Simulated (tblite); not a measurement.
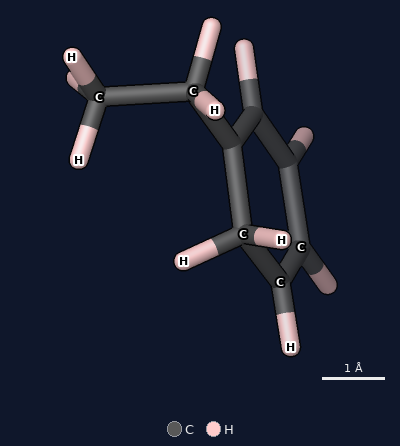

*The structure (stick view, seen at a tilt).*

C₈H₁₁: frequency calculation

The run: frequency calculation of C₈H₁₁, multiplicity 2, SMILES CCC1=CC=C[CH]C1. Method and program: GFN2-xTB harmonic vibrations, gas phase (tblite 0.8.0).

It belongs to a series of runs on one base structure; here: H removed from sp3 C.

**The program's output**
```
mode    cm-1     km/mol
  1      52.2      0.05
  2      93.4      0.10
  3     189.7      1.28
  4     203.9      0.56
  5     298.5      0.11
  6     342.9      0.12
  7     443.2      0.82
  8     489.1      3.17
  9     516.6      4.40
 10     555.2      0.40
 11     686.9     20.84
 12     764.4      2.41
 13     769.4      0.01
 14     821.4      4.16
 15     870.1      2.76
 16     910.6      0.00
 17     926.5      0.24
 18     928.4      3.62
 19     989.3     12.28
 20    1020.8      2.10
 21    1045.4      1.16
 22    1066.8      6.27
 23    1085.4      1.31
 24    1130.8      1.24
 25    1164.1      0.15
 26    1182.1      1.68
 27    1200.3      0.80
 28    1238.8      0.36
 29    1296.5      5.13
 30    1316.0      0.05
 31    1340.1      7.23
 32    1381.8      6.35
 33    1397.2      0.28
 34    1406.5      0.66
 35    1429.6      8.06
 36    1485.1      1.24
 37    1500.1      3.40
 38    1504.3      1.62
 39    1528.2      0.97
 40    1607.9      4.05
 41    2791.3     31.25
 42    2851.8     52.63
 43    2955.2     42.99
 44    2974.6     34.28
 45    3029.8     57.38
 46    3033.8     39.87
 47    3039.4     25.36
 48    3056.1     49.73
 49    3062.2     19.79
 50    3076.0     75.34
 51    3102.0     52.37
```

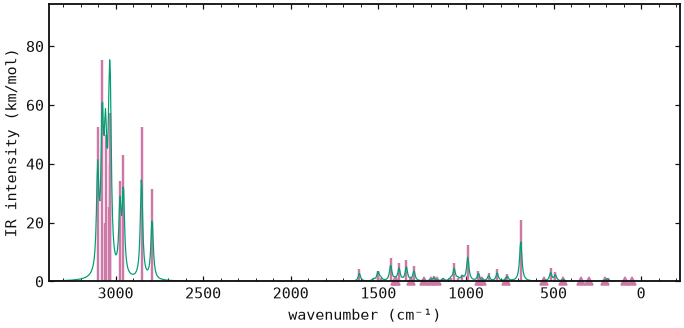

*Harmonic infrared spectrum, unscaled: sticks (degenerate modes added up, dark ones marked on the axis) with a Lorentzian envelope of 16 cm⁻¹ full width, scaled to the tallest stick.*

51 modes from 52 to 3102 cm⁻¹, none imaginary. The strongest line is at 3076 cm⁻¹ (75 km/mol).

The run was set up as follows.

**Input**
```
{"job": {"kind": "ir", "xc": "GFN2-xTB", "basis": "xTB"}, "charge": 0, "multiplicity": 2}
C     -2.472279     0.155120    -0.650458
C     -1.620427    -0.681574     0.311529
C     -0.189757    -0.237591     0.306416
C      0.291350     0.649906     1.218927
C      1.621240     1.091094     1.204392
C      2.502239     0.610530     0.222305
C      2.090387    -0.271803    -0.719308
C      0.690619    -0.780802    -0.774547
H     -2.113510     0.051103    -1.671914
H     -3.510309    -0.168179    -0.615882
H     -2.425040     1.206862    -0.377333
H     -1.684789    -1.733065     0.018354
H     -2.030768    -0.583866     1.319098
H     -0.372035     1.026270     1.986698
H      1.965734     1.793887     1.945715
H      3.527315     0.954479     0.226170
H      2.771619    -0.642844    -1.471299
H      0.694941    -1.882525    -0.726654
H      0.253668    -0.547752    -1.759669
```

The first line tells a small driver script what to run in tblite; the rest is the geometry in Å.

Command:
```bash
OMP_NUM_THREADS=1 python <driver script> task.json out
```

**Key numbers**

- outcome: converged
- total energy: −616.8685 eV
- zero-point energy: 101.7160 kcal/mol
- hardware: 1 CPU thread, shared host
- wall time: 0.51 s
- peak memory: 0.18 GiB

Hardware: one thread of Arm Neoverse V2. The machine was shared with other jobs.
